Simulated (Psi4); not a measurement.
**Run report: CH$_{4}$AlBrO, single-point calculation**

- system: CH$_{4}$AlBrO, SMILES C[O][AlH][Br]
- method: r2SCAN/def2-TZVPP, RKS (Psi4 1.11)

The geometry comes from this level: PBE0-D4/def2-TZVP.

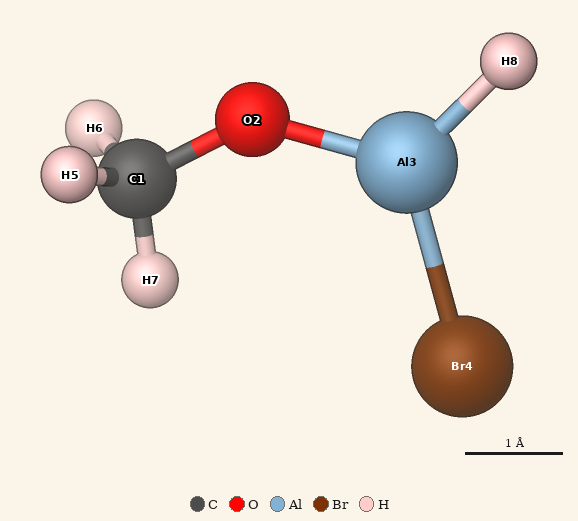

**Figure 1.** The structure (ball-and-stick view, seen at a tilt; atoms are numbered from 1 in the order of the input). Sticks mark near contacts.

## The input (input.in)
```
memory 1.6 GB

molecule geom {
  0 1
  C     -0.838000     0.779700     0.579000
  O      0.368000     0.069400     0.585200
  Al     1.198300    -0.931700    -0.465700
  Br     0.293600    -1.375800    -2.484700
  H     -1.478500     0.431000     1.394800
  H     -0.641600     1.845000     0.733000
  H     -1.384700     0.662100    -0.363300
  H      2.575000    -1.536800    -0.034000
  units angstrom
  symmetry c1
}

set basis def2-TZVPP
set reference rks
set scf_type df
set guess modhuckel

E, wfn = energy('r2scan', return_wfn=True)
```

Machine: 1 thread of INTEL XEON PLATINUM @ 2.30GHz (Emerald Rapids), 24 GiB of memory available, shared host.

Command:
```bash
psi4 -i input.in -o input.out -n 1
```

## What the program printed
```
Psi4 1.11 release

   => Loading Basis Set <=

    Name: DEF2-TZVPP
    Role: ORBITAL
    Keyword: BASIS

         ---------------------------------------------------------
                                   SCF
                              RKS Reference
                        1 Threads,   1525 MiB Core
         ---------------------------------------------------------

  ==> Geometry <==

    Molecular point group: c1
    Full point group: C1

    Geometry (in Angstrom), charge = 0, multiplicity = 1:

       Center              X                  Y                   Z               Mass
    ------------   -----------------  -----------------  -----------------  -----------------
         C           -1.203380140073     1.663041471147     1.960909901604    12.000000000000
         O            0.002619859927     0.952741471147     1.967109901604    15.994914619570
         AL           0.832919859927    -0.048358528853     0.916209901604    26.981538530000
         BR          -0.071780140073    -0.492458528853    -1.102790098396    78.918337600000
         H           -1.843880140073     1.314341471147     2.776709901604     1.007825032230
         H           -1.006980140073     2.728341471147     2.114909901604     1.007825032230
         H           -1.750080140073     1.545441471147     1.018609901604     1.007825032230
         H            2.209619859927    -0.653458528853     1.347909901604     1.007825032230

  Running in c1 symmetry.

  Rotational constants: A =      0.27299  B =      0.05445  C =      0.04579 [cm^-1]
  Rotational constants: A =   8183.92735  B =   1632.40131  C =   1372.63115 [MHz]
  Nuclear repulsion =  292.170702652179784

  Charge       = 0
  Multiplicity = 1
  Electrons    = 66
  Nalpha       = 33
  Nbeta        = 33

  ==> Algorithm <==

  SCF Algorithm Type is DF.
  DIIS enabled.
  MOM disabled.
  Fractional occupation disabled.
  Guess Type is MODHUCKEL.
  Energy threshold   = 1.00e-06
  Density threshold  = 1.00e-06
  Integral threshold = 1.00e-12

  ==> Primary Basis <==

  Basis Set: DEF2-TZVPP
    Blend: DEF2-TZVPP
    Number of shells: 76
    Number of basis functions: 208
    Number of Cartesian functions: 235
    Spherical Harmonics?: true
    Max angular momentum: 3

  ==> DFT Potential <==

   => LibXC <=

    Version 7.1.2

   => Composite Functional: R2SCAN <=

    r2SCAN Meta-GGA XC Functional  (0.1021/acs.jpclett.0c02405)

    Deriv               =              1
    GGA                 =           TRUE
    Meta                =           TRUE

    Exchange Hybrid     =          FALSE
    MP2 Hybrid          =          FALSE

   => Exchange Functionals <=

    1.0000   XC_MGGA_X_R2SCAN

   => Correlation Functionals <=

    1.0000   XC_MGGA_C_R2SCAN

   => LibXC Density Thresholds  <==

    XC_MGGA_C_R2SCAN:  1.00E-15
    XC_MGGA_X_R2SCAN:  1.00E-11

   => Molecular Quadrature <=

    Radial Scheme          =       TREUTLER
    Pruning Scheme         =           NONE
    Nuclear Scheme         =       TREUTLER

    Blocking Scheme        =         OCTREE
    BS radius alpha        =              1
    Pruning alpha          =              1
    Radial Points          =             75
    Spherical Points       =            302
    Total Points           =         172988
    Total Blocks           =           1349
    Max Points             =            256
    Max Functions          =            192
    Weights Tolerance      =       1.00E-15

   => Loading Basis Set <=

    Name: (DEF2-TZVPP AUX)
    Role: JKFIT
    Keyword: DF_BASIS_SCF

  ==> Integral Setup <==

  DFHelper Memory: AOs need 0.198 GiB; user supplied 0.198 GiB.
  SCF_SUBTYPE=INCORE selected. In-core MEM_DF algorithm will be used.
  Using in-core AOs.

  ==> MemDFJK: Density-Fitted J/K Matrices <==

    J tasked:                   Yes
    K tasked:                    No
    wK tasked:                   No
    Memory [MiB]:               203
    Algorithm:                 Core
    Schwarz Cutoff:           1E-12
    Mask sparsity (%):       7.4103
    Fitting Condition:        1E-10

   => Auxiliary Basis Set <=

  Basis Set: (DEF2-TZVPP AUX)
    Blend: DEF2-UNIVERSAL-JKFIT
    Number of shells: 172
    Number of basis functions: 618
    Number of Cartesian functions: 788
    Spherical Harmonics?: true
    Max angular momentum: 5

  Cached 50.0% of DFT collocation blocks in 0.899 [GiB].

  Minimum eigenvalue in the overlap matrix is 5.2356832076E-04.
  Reciprocal condition number of the overlap matrix is 6.9643542399E-05.
    Using symmetric orthogonalization.

  ==> Pre-Iterations <==

   -------------------------------------------------------
    Irrep   Nso     Nmo     Nalpha   Nbeta   Ndocc  Nsocc
   -------------------------------------------------------
     A        208     208      33      33      33       0
   -------------------------------------------------------
    Total     208     208      33      33      33       0
   -------------------------------------------------------

  ==> Iterations <==

                           Total Energy        Delta E     RMS |[F,P]|

   @DF-RKS iter   1: -2931.37817988050347   -2.93138e+03   1.09916e-02 ADIIS/DIIS
   @DF-RKS iter   2: -2931.75541245907834   -3.77233e-01   5.81223e-03 ADIIS/DIIS
   @DF-RKS iter   3: -2932.06756934180021   -3.12157e-01   4.11762e-03 ADIIS/DIIS
   @DF-RKS iter   4: -2932.35821911805533   -2.90650e-01   1.33999e-03 ADIIS/DIIS
   @DF-RKS iter   5: -2932.37851450465041   -2.02954e-02   5.16260e-04 ADIIS/DIIS
   @DF-RKS iter   6: -2932.38342065858706   -4.90615e-03   1.05235e-04 ADIIS/DIIS
   @DF-RKS iter   7: -2932.38352907331455   -1.08415e-04   2.43483e-05 DIIS
   @DF-RKS iter   8: -2932.38353988270092   -1.08094e-05   8.07028e-06 DIIS
   @DF-RKS iter   9: -2932.38354135030295   -1.46760e-06   1.89448e-06 DIIS
   @DF-RKS iter  10: -2932.38354143730294   -8.70000e-08   3.59745e-07 DIIS
  Energy and wave function converged.

  ==> Post-Iterations <==

   Electrons on quadrature grid:
      Ntotal   =   65.9999652759 ; deviation = -3.472e-05

    Orbital Energies [Eh]
    ---------------------

    Doubly Occupied:

       1A   -482.213736     2A    -62.292609     3A    -56.071950
       4A    -56.070910     5A    -56.070620     6A    -55.779390
       7A    -18.952302     8A    -10.082731     9A     -8.624265
      10A     -6.425177    11A     -6.421278    12A     -6.420275
      13A     -4.089618    14A     -2.631733    15A     -2.626262
      16A     -2.622523    17A     -2.524230    18A     -2.522969
      19A     -2.522265    20A     -2.519409    21A     -2.519339
      22A     -0.967689    23A     -0.729695    24A     -0.647553
      25A     -0.459382    26A     -0.418511    27A     -0.416836
      28A     -0.368628    29A     -0.313874    30A     -0.291623
      31A     -0.281258    32A     -0.270075    33A     -0.267153

    Virtual:

      34A     -0.047334    35A     -0.023249    36A      0.028930
      37A      0.061051    38A      0.105156    39A      0.111628
      40A      0.120119    41A      0.128733    42A      0.138400
      43A      0.142174    44A      0.159985    45A      0.164344
      46A      0.191461    47A      0.211079    48A      0.223698
      49A      0.231185    50A      0.244092    51A      0.287516
      52A      0.291823    53A      0.315506    54A      0.329454
      55A      0.336615    56A      0.359469    57A      0.370359
      58A      0.409390    59A      0.430840    60A      0.459610
      61A      0.461183    62A      0.473777    63A      0.480609
      64A      0.487663    65A      0.506040    66A      0.551161
      67A      0.562636    68A      0.657081    69A      0.665614
      70A      0.685122    71A      0.685708    72A      0.700607
      73A      0.732087    74A      0.765382    75A      0.788659
      76A      0.795949    77A      0.828755    78A      0.858789
      79A      0.879459    80A      0.882348    81A      0.901216
      82A      0.902313    83A      0.921767    84A      0.946514
      85A      0.956763    86A      0.974516    87A      1.008830
      88A      1.060865    89A      1.070815    90A      1.130512
      91A      1.155222    92A      1.170604    93A      1.191646
      94A      1.232965    95A      1.322852    96A      1.338688
      97A      1.381863    98A      1.395010    99A      1.418222
     100A      1.433600   101A      1.469929   102A      1.479167
     103A      1.501212   104A      1.526267   105A      1.541088
     106A      1.541516   107A      1.568284   108A      1.586056
     109A      1.618478   110A      1.646738   111A      1.649066
     112A      1.666766   113A      1.706236   114A      1.721882
     115A      1.787004   116A      1.792333   117A      1.877837
     118A      1.894113   119A      2.023765   120A      2.024716
     121A      2.047590   122A      2.129071   123A      2.181554
     124A      2.260964   125A      2.281107   126A      2.345389
     127A      2.436805   128A      2.557993   129A      2.605322
     130A      2.678583   131A      2.795259   132A      2.818031
     133A      2.831106   134A      2.841880   135A      2.922613
     136A      2.936192   137A      2.959580   138A      2.973157
     139A      3.065550   140A      3.098935   141A      3.152272
     142A      3.156841   143A      3.222869   144A      3.255826
     145A      3.325407   146A      3.378889   147A      3.388319
     148A      3.394797   149A      3.403030   150A      3.487980
     151A      3.505797   152A      3.550959   153A      3.569462
     154A      3.604234   155A      3.687946   156A      3.713150
     157A      3.731674   158A      3.827993   159A      3.855623
     160A      3.869674   161A      3.916971   162A      3.953195
     163A      4.026992   164A      4.081812   165A      4.095310
     166A      4.116535   167A      4.117088   168A      4.149397
     169A      4.158108   170A      4.221121   171A      4.298740
     172A      4.307895   173A      4.330936   174A      4.390202
     175A      4.438880   176A      4.586640   177A      4.593776
     178A      4.623912   179A      4.700443   180A      4.918250
     181A      5.045308   182A      5.070532   183A      5.081481
     184A      5.109773   185A      5.212658   186A      5.389271
     187A      5.406385   188A      5.458566   189A      5.466402
     190A      5.633845   191A      5.653456   192A      5.775588
     193A      5.782005   194A      6.065695   195A      6.141234
     196A      6.333625   197A      6.599671   198A      6.722197
     199A      7.043976   200A      7.123210   201A      7.294000
     202A      7.418655   203A      8.289684   204A      9.200525
     205A      9.580713   206A      9.738123   207A     23.575648
     208A     43.969791

    Final Occupation by Irrep:
              A
    DOCC [    33 ]
    NA   [    33 ]
    NB   [    33 ]

  @DF-RKS Final Energy: -2932.38354143730294

   => Energetics <=

    Nuclear Repulsion Energy =            292.1707026521797843
    One-Electron Energy =               -4659.9708488037267671
    Two-Electron Energy =                1560.9334747416835398
    DFT Exchange-Correlation Energy =    -125.5168700274395519
    Empirical Dispersion Energy =           0.0000000000000000
    VV10 Nonlocal Energy =                  0.0000000000000000
    Total Energy =                      -2932.3835414373029380

Computation Completed

Properties will be evaluated at   0.000000,   0.000000,   0.000000 [a0]

Properties computed using the SCF density matrix

 Multipole Moments:

 ------------------------------------------------------------------------------------
     Multipole            Electronic (a.u.)      Nuclear  (a.u.)        Total (a.u.)
 ------------------------------------------------------------------------------------

 L = 1.  Multiply by 2.5417464519 to convert [e a0] to [Debye]
 Dipole X            :          2.2355189           -2.4093805           -0.1738615
 Dipole Y            :         -8.5767042            8.8252801            0.2485758
 Dipole Z            :        -14.9556036           15.2568050            0.3012014
 Magnitude           :                                                    0.4274810

 ------------------------------------------------------------------------------------

	total time  =         18 seconds =       0.30 minutes

    Psi4 run time: 0:00:18.59
```

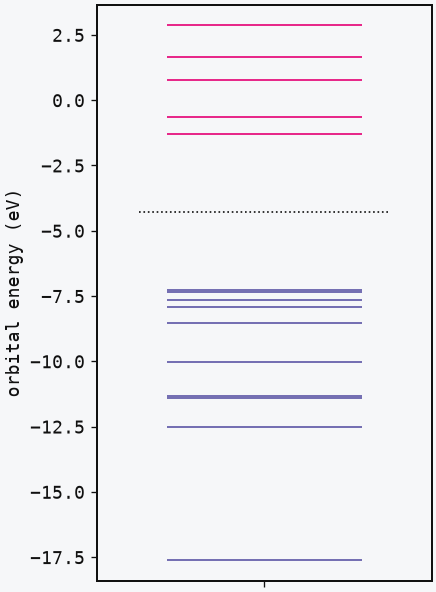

**Figure 2.** Orbital energies near the frontier; the dotted line parts filled from empty levels, and levels within 0.02 eV of each other stand side by side. Highest filled −7.27 eV, lowest empty −1.29 eV, 5.98 eV apart.

## Results in brief

| quantity | value |
| --- | --- |
| outcome | converged |
| total energy | −2932.383541 hartree |
| basis functions | 208 |
| HOMO | −7.27 eV |
| LUMO | −1.29 eV |
| dipole moment | 1.09 D |
| wall time | 20 s |
| peak memory | 1.3 GiB |
